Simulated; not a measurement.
## SnS2/SnS2/SnS2 (1T multilayer): the gap up the ladder of methods

What gap does each level of theory give for SnS2/SnS2/SnS2 (1T multilayer), and in what time?

Program: an electronic-structure code. Level of theory: density functionals, hybrids and G0W0, plane waves, PAW. Results are calculated unless marked as measured.

**1. Starting point**

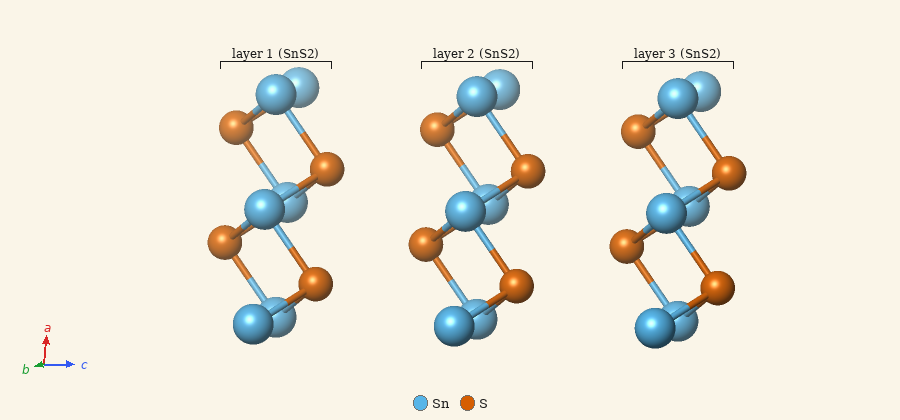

Start, viewed from the side, with the c axis across the page; tin blue, sulfur orange. 2×1×1 cells are drawn. Some periodic images of atoms are drawn too.

The cell holds 9 atoms: 3 Sn and 6 S. Cell: a = 3.669 Å, b = 3.669 Å, c = 52.400 Å, α = 90.0°, β = 90.0°, γ = 120.0°. Regions: layer 1 (SnS2), 3 atoms (1 Sn and 2 S); layer 2 (SnS2), 3 atoms (1 Sn and 2 S); layer 3 (SnS2), 3 atoms (1 Sn and 2 S). Vacuum lies along c.

The structure was relaxed with PBE-D3(BJ). At the settings of the band run the largest force is still 0.09 eV/Å. The runs that relaxed it are not among those shown. The Coulomb interaction is cut off across the vacuum.

The logs state that the PAW files were generated under PBE.

**2. PBE on the 6×6×1 mesh**

Levels along a band path and on the mesh show where this functional puts the band edges.

This step: DFT, PBE, plane waves, PAW; PAW set soft_1.

input.yaml reads:

```yaml
crystal:
  lattice:
    - [3.6694290273, 0.0, 0.0]
    - [-1.8347145136, 3.177818755, 0.0]
    - [0.0, 0.0, 52.4]
  atoms:
    - { symbol: Sn, position: [0.0, 0.0, 0.3889568401] }
    - { symbol: S, position: [0.3333333333, 0.6666666667, 0.4171788905] }
    - { symbol: S, position: [0.6666666667, 0.3333333333, 0.3606875406] }
    - { symbol: Sn, position: [0.0, 0.0, 0.5] }
    - { symbol: S, position: [0.3333333333, 0.6666666667, 0.5282058993] }
    - { symbol: S, position: [0.6666666667, 0.3333333333, 0.4717941007] }
    - { symbol: Sn, position: [0.0, 0.0, 0.6110431599] }
    - { symbol: S, position: [0.3333333333, 0.6666666667, 0.6393124594] }
    - { symbol: S, position: [0.6666666667, 0.3333333333, 0.5828211095] }
  periodic: [true, true, false]
kpoints:
  mp_grid: { grid: [6, 6, 1] }
  band_path:
    path:
      - [0, 0, 0]
      - [0.5, 0, 0]
      - [0.3333333333333, 0.3333333333333, 0]
      - [0, 0, 0]
    npoints: 10
hamiltonian:
  xc: pbe
  pseudopotentials: { kind: paw, paw: { folder: soft_1 } }
scf:
  occupations: { method: fermi_dirac, width: 0.02 }
  n_extra_bands: 7
output:
  eigenvalues: true
  forces: true
  stress: true
  write_density: true
  write_potential: true
  elf: true
  volumetric_format: npy
```

Launch:

```bash
> dft run input.yaml --threads 3 --pin off --max-ram 92160MiB --backend cuda --events-out ev --progress --plain --runs-dir out --devices 1 --max-vram 13GiB
```

Numbers of over 12 decimals in the logs are rounded to 6 here.

What it wrote:

```text
scf.n_extra_bands = 7 over 39 filled bands (N_el = 78.0): the run solves 46 bands
GPUs: using 1 of 1 available (devices: 1).
Engine: dft, x86_64-unknown-linux-gnu
Pseudopotentials: kind: paw
Pseudopotential: Sn, paw, valence charge 14, recommended cutoff 420 eV (normal), soft_1/Sn.paw
Pseudopotential: S, paw, valence charge 6, recommended cutoff 420 eV (normal), soft_1/S.paw
Functional definition: PBE
  parameter kappa = 0.804
  parameter beta = 0.066725
  exchange = pbe_x(kappa = kappa, mu = beta*pi^2/3)
  correlation = pbe_c(beta = beta)
device memory: the entry about to start is reckoned to put 6.0 GiB on a device that reports 58.0 GiB free (of which the cap on the GPU budget leaves the run 13.0 GiB)
GPU FFT provider: cuFFT
GPU libraries: cuBLAS 13.8.2, cuFFT 12.4.0, cuSOLVER 12.3.4
Crystal: 9 atoms, lattice volume = 611.025 Å³
Basis set: ecut = 420 eV, 11923 PW (Γ), exchange–correlation on 50×50×720 points (8 copies of the dense FFT grid, shifted against one another)
Bands: 46, of which v1, the nominal top of the filled ones, is band 39 counted from 1 (38 counted from 0)
Symmetry: 12 space group operations
Space group: P-3m1 (ITA 164), of the structure as read, at distance tolerance 8.5e-5 Å
k-points: 7 of 36
Non-local potential: Sn, projectors of the file, l = 0: 2, l = 1: 2, l = 2: 2, l = 3: 1
Non-local potential: S, projectors of the file, l = 0: 2, l = 1: 2, l = 2: 1
PAW form: soft (Blöchl's): semilocal exchange-correlation on the pseudo side does not see the compensation charge
PAW one-centre angular grid: Sn, 590 points (default); XC on 64 Gauss nodes
PAW one-centre angular grid: S, 110 points (default); XC on 64 Gauss nodes
Initial density: superposition of atomic densities (neutral atoms: chi_scale 0, normalization atom)
Initial wavefunctions: pseudopotential atomic-orbital guess
GPU buffer pool allocated for 225000 grid points (all kernels)
GPU transforms: local potential and band sums: pruned to the plane-wave sphere, on 25×25×360
Functional: x = pbe(κ = 0.804, μ = 0.219515), c = pbe(β = 0.066725)
SCF iter   1: F=—  HF=-23490.060397 eV  |F-HF|=—  |Δ(HF+E_count)|=         —  Δρ=2.35e-2  dr2=5.34e0  ethr=3.10e-3  ⟨swp⟩=18.6  Hψ=2412  notcnv=0
preconditioner: auto → Resta (q_TF=auto, 1.936 Å⁻¹)  ε∞=1.8  [insulator: Δε(μ)=1.996 eV  Ē_g=14.661 eV  σ=0.020 eV  W_gap=1.00  n_scr=32 (ndim 8)  ℏωp=13.3 eV  f_vac=0.652  D(μ)=0.00/eV (n_scr^D=0)  ε∞_Penn≈1.8  vacuum switching on, ρ_ref=1.6e-2 e/Å³]
SCF iter   2: F=—  HF=-23488.579874 eV  |F-HF|=—  |Δ(HF+E_count)|=    1.48e0  Δρ=9.72e-3  dr2=4.70e-1  ethr=3.10e-3  ⟨swp⟩=4.9  Hψ=849  notcnv=0  defer=10
SCF iter   3: F=—  HF=-23488.522301 eV  |F-HF|=—  |Δ(HF+E_count)|=   5.76e-2  Δρ=4.67e-3  dr2=8.71e-2  ethr=6.03e-4  ⟨swp⟩=4.0  Hψ=649  notcnv=0  defer=10
SCF iter   4: F=—  HF=-23488.525519 eV  |F-HF|=—  |Δ(HF+E_count)|=   3.22e-3  Δρ=1.05e-3  dr2=1.76e-2  ethr=1.12e-4  ⟨swp⟩=4.3  Hψ=704  notcnv=0  defer=10
SCF iter   5: F=—  HF=-23488.530685 eV  |F-HF|=—  |Δ(HF+E_count)|=   5.17e-3  Δρ=9.32e-4  dr2=5.15e-2  ethr=2.26e-5  ⟨swp⟩=5.6  Hψ=723  notcnv=0  defer=10  recentre
SCF iter   6: F=—  HF=-23488.525026 eV  |F-HF|=—  |Δ(HF+E_count)|=   5.66e-3  Δρ=3.47e-4  dr2=1.74e-3  ethr=2.26e-5  ⟨swp⟩=4.3  Hψ=532  notcnv=0  defer=10
SCF iter   7: F=—  HF=-23488.525130 eV  |F-HF|=—  |Δ(HF+E_count)|=   1.04e-4  Δρ=7.69e-5  dr2=1.12e-4  ethr=2.23e-6  ⟨swp⟩=2.7  Hψ=549  notcnv=0  defer=10
SCF iter   8: F=—  HF=-23488.525144 eV  |F-HF|=—  |Δ(HF+E_count)|=   1.43e-5  Δρ=2.76e-5  dr2=9.32e-6  ethr=1.44e-7  ⟨swp⟩=3.1  Hψ=602  notcnv=0  defer=10
SCF iter   9: F=—  HF=-23488.525424 eV  |F-HF|=—  |Δ(HF+E_count)|=   2.80e-4  Δρ=1.67e-5  dr2=3.87e-6  ethr=1.19e-8  ⟨swp⟩=3.1  Hψ=732  notcnv=0  defer=10
SCF iter  10: F=—  HF=-23488.525424 eV  |F-HF|=—  |Δ(HF+E_count)|=   7.90e-7  Δρ=7.48e-6  dr2=7.51e-7  ethr=4.96e-9  ⟨swp⟩=2.9  Hψ=660  notcnv=0  defer=10
SCF iter  11: F=-23488.525423 eV  HF=-23488.525423 eV  |F-HF|=2.10e-8  |Δ(HF+E_count)|=   1.81e-7  Δρ=1.26e-6  dr2=2.87e-8  ethr=1.28e-10  ⟨swp⟩=30.4  Hψ=4494  notcnv=0
SCF 1 converged in 11 iterations: F = -23488.525423 eV  dr2 = 2.87e-8
[...]
device memory: the entry about to start is reckoned to put 4.3 GiB on a device that reports 53.1 GiB free (of which the cap on the GPU budget leaves the run 13.0 GiB)
NSCF: frozen V_eff on 31 k-points
SCF converged after 11 iterations
Free energy (F): -23488.525423 eV
Harris-Foulkes:  -23488.525423 eV  (|F-HF|=2.10e-8)
Internal energy: -23488.525423 eV  (E = F + TS)
E sigma→0 (E₀):  -23488.525423 eV
Fermi energy:    -5.956507 eV
--- Per-component energies (eV) ---
  E_band       = -1378.419250
  E_kinetic    = 1137.011020
  E_local      = -357609.853264  (includes V_loc(G=0)·N_el)
  E_nonlocal   = 643.194002
  E_hartree    = 178111.472643
  E_xc         = -907.040147
  E_vxc        = -732.332127  (∫ρ·V_xc dr)
  E_paw        = -16767.319339  (= ΣΔE_a)
  E_vpaw       = -1039.424370  (= ΣTr[D̂ρ^β])
  E_aug_tail   = 0.000883  (compensation charges beyond the density's cutoff)
  E_ewald      = 171904.008777
  E_smearing   = -0.000000  (= −TS)
  E_closure    = -0.000000  (closes the sum)
  Σ components = -23488.525423   (vs F -23488.525423, Δ=0.00e0)
--- Forces (eV/Å), atoms counted from 1 ---
  atom   1  Sn    -0.00000000     0.00000000    -0.06783327
  atom   2  S      0.00000000     0.00000000    -0.02249857
  atom   3  S      0.00000000    -0.00000000    -0.08759098
  atom   4  Sn     0.00000000     0.00000000     0.00000000
  atom   5  S     -0.00000000     0.00000000    -0.00857040
  atom   6  S      0.00000000    -0.00000000     0.00857040
  atom   7  Sn     0.00000000    -0.00000000     0.06783327
  atom   8  S     -0.00000000     0.00000000     0.08759098
  atom   9  S      0.00000000    -0.00000000     0.02249857
  max |Σ_I F_I| component: 3.12e-17 eV/Å
--- 2D stress c σ (N/m, compression-positive) ---
        3.847761      -0.000000       0.000000
       -0.000000       3.847761       0.000000
        0.000000       0.000000       0.000000
  P = ½ c Tr σ = 3.8478 N/m
--- Band table (eV; the first three rows and the last of 7) ---
  k-point 0: bands = [... 35 lower, -6.8876, -6.8736, -6.8487, -6.8487, -4.6453, -4.1976, -3.7552, -2.9804, ... 3 higher]
  k-point 1: bands = [... 35 lower, -6.9062, -6.8004, -6.7552, -6.7288, -3.9842, -3.8454, -3.7107, -2.1711, ... 3 higher]
  k-point 2: bands = [... 35 lower, -7.1021, -6.9813, -6.9558, -6.8424, -4.8884, -4.6570, -4.4921, -1.9340, ... 3 higher]
  k-point 6: bands = [... 35 lower, -7.4329, -7.4329, -7.0432, -7.0432, -4.5342, -4.1429, -3.7568, -1.1105, ... 3 higher]
```

The job ended after 10 s (1 × NVIDIA H100 80GB HBM3 (shared by 6 runs) with 3 threads of AMD EPYC 7R13 (Zen 3), shared host; peak memory 1.1 GiB).

Numbers from this step:

* filled bands: 39
* gap: 1.472 eV
* valence top at: k = (0.100, 0.100, 0.000)
* conduction bottom at: k = (0.450, 0.000, 0.000)
* least direct gap: 1.717 eV
* cell height: 52.4 Å
* thickness between outer atoms: 14.60 Å
* ionisation potential (top face): 6.674 eV
* electron affinity (top face): 5.202 eV

Over mesh and path the gap is 1.472 eV, from k = (0.100, 0.100, 0.000) to k = (0.450, 0.000, 0.000). The least direct gap found is 1.717 eV, at k = (0.450, 0.000, 0.000). On the 6×6×1 mesh alone the same run gives 1.527 eV, so that mesh misses an edge of PBE: 1.527 − 1.472 = +0.055 eV.

**3. PBE+SOC on the 6×6×1 mesh**

This run has two-component orbitals with spin-orbit coupling.

This step: DFT, PBE with spin-orbit coupling, plane waves, PAW; PAW set soft_1.

input.yaml, the sections that differ from step 2:

```yaml
kpoints:
  mp_grid: { grid: [6, 6, 1] }
  band_path:
    path:
      - [0.0, 0.0, 0.0]
      - [0.5, 0.0, 0.0]
      - [0.3333333333, 0.3333333333, 0.0]
      - [0.1, 0.1, 0.0]
      - [0.45, 0.0, 0.0]
    npoints: 1
hamiltonian:
  xc: pbe
  pseudopotentials: { kind: paw_fr, paw: { folder: soft_1 } }
scf:
  occupations: { method: fixed }
  n_extra_bands: 14
magnetization:
  noncollinear: true
  spin_orbit: true
# crystal, output: as in step 2
```

What it wrote:

```text
[...]
GPUs: using 1 of 1 available (devices: 1).
[...]
non-collinear run that drives no moment, with spin-orbit: no starting moment large enough to seed its density (crystal.atoms[].spin), no starting occupations that ask for one, no magnetisation constraint and no magnetic field, so the semilocal B_xc is pinned to zero
[...]
GPU FFT provider: cuFFT
GPU libraries: cuBLAS 13.8.2, cuFFT 12.4.0, cuSOLVER 12.3.4
Crystal: 9 atoms, lattice volume = 611.025 Å³
Basis set: ecut = 420 eV, 11923 PW (Γ), exchange–correlation on 50×50×720 points (8 copies of the dense FFT grid, shifted against one another)
Bands: 92, of which v1, the nominal top of the filled ones, is band 78 counted from 1 (77 counted from 0)
Symmetry: 12 space group operations + 12 with time reversal
[...]
k-points: 7 of 36
[...]
atom   5  S      0.00000000     0.00000000    -0.01207287
  atom   6  S      0.00000000    -0.00000000     0.01207287
  atom   7  Sn     0.00000000     0.00000000     0.06772180
  atom   8  S     -0.00000000     0.00000000     0.08396418
  atom   9  S      0.00000000    -0.00000000     0.02600401
  max |Σ_I F_I| component: 1.84e-17 eV/Å
--- 2D stress c σ (N/m, compression-positive) ---
        3.789303       0.000000       0.000000
       -0.000000       3.789303       0.000000
        0.000000       0.000000       0.000000
  P = ½ c Tr σ = 3.7893 N/m
--- Band table (eV; the first three rows and the last of 7) ---
  k-point 0: bands = [... 74 lower, -6.8607, -6.8607, -6.8235, -6.8235, -4.6396, -4.6396, -4.1923, -4.1923, ... 10 higher]
  k-point 1: bands = [... 74 lower, -6.7640, -6.7640, -6.7128, -6.7128, -3.9824, -3.9824, -3.8427, -3.8427, ... 10 higher]
  k-point 2: bands = [... 74 lower, -6.9493, -6.9493, -6.8376, -6.8376, -4.8839, -4.8839, -4.6532, -4.6532, ... 10 higher]
  k-point 6: bands = [... 74 lower, -7.0489, -7.0489, -7.0348, -7.0348, -4.5297, -4.5297, -4.1384, -4.1384, ... 10 higher]
[key lines of the parts left out:]
SCF converged after 12 iterations
Magnetization: |M| = 0.0000 μB,  M = (+0.0000, +0.0000, +0.0000) μB
Free energy (F): -23494.966040 eV
Fermi energy:    -6.712822 eV
```

It took 9.7 s on 1 × NVIDIA H100 80GB HBM3 (shared by 6 runs) with 3 threads; peak memory 1.5 GiB.

This step gave:

```
gap                             : 1.474 eV
valence top at                  : k = (0.100, 0.100, 0.000)
conduction bottom at            : k = (0.450, 0.000, 0.000)
least direct gap                : 1.720 eV
cell height                     : 52.4 Å
thickness between outer atoms   : 14.60 Å
ionisation potential (top face) : 6.670 eV
electron affinity (top face)    : 5.196 eV
```

Over mesh and listed points the gap is 1.474 eV, from k = (0.100, 0.100, 0.000) to k = (0.450, 0.000, 0.000). The least direct gap found is 1.720 eV, at k = (0.450, 0.000, 0.000). On the 6×6×1 mesh alone the same run gives 1.517 eV, so that mesh misses an edge of PBE+SOC: 1.517 − 1.474 = +0.043 eV. PBE+SOC against PBE: 1.474 − 1.472 = +0.002 eV, with the same mesh, set of files (read in its fully relativistic form for the spin-orbit run) and cutoff, and both edges at the same k points. The spin-orbit run sees mesh and listed points alone, so its gap is an upper bound: the coupling can move an edge off these points, and the change over the zone, its sign included where it is small, is not known.

**4. HSE06 on the 6×6×1 mesh**

HSE06 mixes in a quarter of exact exchange at short range.

This step: DFT, HSE06, plane waves, PAW; PAW set soft_1.

input.yaml, as its differences from that of step 3:

```diff
@@ -27,17 +27,8 @@
 hamiltonian:
-  xc: pbe
-  pseudopotentials: { kind: paw_fr, paw: { folder: soft_1 } }
+  xc: hse06
+  pseudopotentials: { kind: paw, paw: { folder: soft_1 } }
 scf:
   occupations: { method: fixed }
-  n_extra_bands: 14
-magnetization:
-  noncollinear: true
-  spin_orbit: true
+  n_extra_bands: 7
 output:
   eigenvalues: true
-  forces: true
-  stress: true
-  write_density: true
-  write_potential: true
-  elf: true
-  volumetric_format: npy
```

What it wrote:

```text
[...]
GPUs: using 1 of 1 available (devices: 1).
[...]
davidson cushion auto → on  (no smearing: the cushion is to keep the highest requested band from converging to the state above it; pin scf.eigensolver.cushion to override)
[...]
GPU FFT provider: cuFFT
GPU libraries: cuBLAS 13.8.2, cuFFT 12.4.0, cuSOLVER 12.3.4
Crystal: 9 atoms, lattice volume = 611.025 Å³
Basis set: ecut = 420 eV, 11923 PW (Γ)
[...]
k-point 0: bands = [... 35 lower, -7.5195, -7.5195, -7.4763, -7.4763, -4.3698, -3.9204, -3.4461, -2.6874, ... 3 higher]
  k-point 1: bands = [... 35 lower, -7.5369, -7.4365, -7.4245, -7.3458, -3.6845, -3.5318, -3.3837, -1.8202, ... 3 higher]
  k-point 2: bands = [... 35 lower, -7.7530, -7.6772, -7.5966, -7.4726, -4.6684, -4.4255, -4.2480, -1.5631, ... 3 higher]
  k-point 6: bands = [... 35 lower, -8.1567, -8.1567, -7.7338, -7.7338, -4.2780, -3.8424, -3.4062, -0.6883, ... 3 higher]
  the weakly bound empty levels are not read free of the cell's end (exact_exchange)
[key lines of the parts left out:]
Free energy (F): -23504.158466 eV
Fermi energy:    -7.345830 eV
```

Wall time 50 s (1 × NVIDIA H100 80GB HBM3 (shared by 6 runs) with 3 threads); peak memory 1.7 GiB.

Numbers from this step:

* gap: 2.327 eV
* valence top at: k = (0.100, 0.100, 0.000)
* conduction bottom at: k = (0.450, 0.000, 0.000)
* least direct gap: 2.549 eV
* ionisation potential (top face): 7.337 eV
* electron affinity (top face): 5.010 eV
* exact-exchange fraction: 0.25

Over mesh and listed points the gap is 2.327 eV, from k = (0.100, 0.100, 0.000) to k = (0.450, 0.000, 0.000). The least direct gap found is 2.549 eV, at k = (0.450, 0.000, 0.000). On the 6×6×1 mesh alone the same run gives 2.339 eV, so that mesh misses an edge of HSE06: 2.339 − 2.327 = +0.012 eV. HSE06 against PBE: 2.327 − 1.472 = +0.855 eV, with the same mesh, files and cutoff, and both edges at the same k points.

(Continued in part 2 of 2.)

[Paths, hosts, dates, memory and timing lines, banners, echoed tables and standing remarks are left out of the program output.]

[Logs are printed without paths, hosts, clocks, repeated set-up lines and the standing remarks that a program may print on its own settings, such as how far it seeks lower states.]

[Runs of the session that timed out or met a known fault of the program may be left out.]

[Cells called generated may have been cut or substituted from an entry of the Crystallography Open Database or the Materials Project.]

[Hosts, paths, dates, database ids (printed as entryN), source tags and the programs' standing remarks are cut or masked in the printed files.]
